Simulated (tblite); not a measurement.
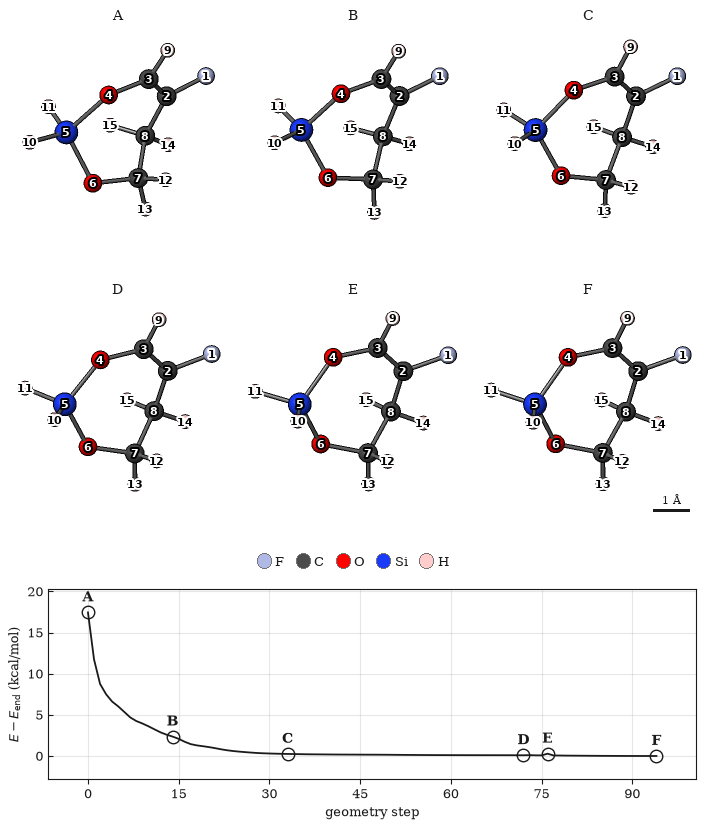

Frames of a relaxation of C4H7FO2Si, marked on the history of the run. Style: ball-and-stick. Shown at a tilt.

All numbers below come from tblite, GFN2-xTB geometry optimisation, gas phase. 

Question: What happens along the run?

Answer: The largest move after the best rigid fit is that of H10, 1.09 Å. By element the largest moves are H 1.09 Å, O 0.67 Å, F 0.44 Å, C 0.31 Å, Si 0.15 Å. Near-neighbour distances that change, for instance: O4–Si5 1.768 → 1.638 Å, Si5–O6 1.706 → 1.622 Å, C3–O4 1.404 → 1.340 Å, C7–H13 1.122 → 1.095 Å. Bond angles that change, for instance: Si5–O6–C7 114.9° → 127.5°, C3–O4–Si5 123.2° → 133.3°, O6–Si5–H11 110.3° → 103.9°. Among other motions, torsion angles change about O4–Si5 by about 75°, Si5–O6 by about 65°, C3–O4 by about 35°. The energy falls by 17.5 kcal/mol in 94 geometry steps. From step 0 to 14: H10 moves most (0.34 Å), energy −15.1 kcal/mol. From step 14 to 33: H11 moves most (0.37 Å), energy −2.11 kcal/mol. From step 33 to 72: H11 moves most (0.35 Å), energy −0.16 kcal/mol. From step 72 to 76: H atoms move most (0.24 Å), energy +0.19 kcal/mol. From step 76 to 94: H11 moves most (0.05 Å), energy −0.28 kcal/mol.

| step | E − E(0), kcal/mol |
| --- | --- |
| 0 | 0.00 |
| 1 | -5.71 |
| 2 | -8.69 |
| 3 | -9.95 |
| 4 | -10.84 |
| 5 | -11.42 |
| 6 | -12.09 |
| 7 | -12.77 |
| 8 | -13.21 |
| 9 | -13.50 |
| 10 | -13.84 |
| 14 | -15.09 |
| 19 | -16.26 |
| 23 | -16.75 |
| 28 | -17.09 |
| 32 | -17.19 |
| 37 | -17.25 |
| 41 | -17.27 |
| 45 | -17.29 |
| 50 | -17.30 |
| 54 | -17.33 |
| 59 | -17.34 |
| 63 | -17.35 |
| 67 | -17.35 |
| 72 | -17.36 |
| 76 | -17.17 |
| 81 | -17.41 |
| 85 | -17.44 |
| 90 | -17.45 |
| 94 | -17.45 |

Time and hardware: the GFN2-xTB geometry optimisation behind this (15 atoms in its input) took 1 s on one thread of Arm Neoverse N1, with a peak memory of 0.18 GiB. The host was shared with other jobs, which can slow a run.
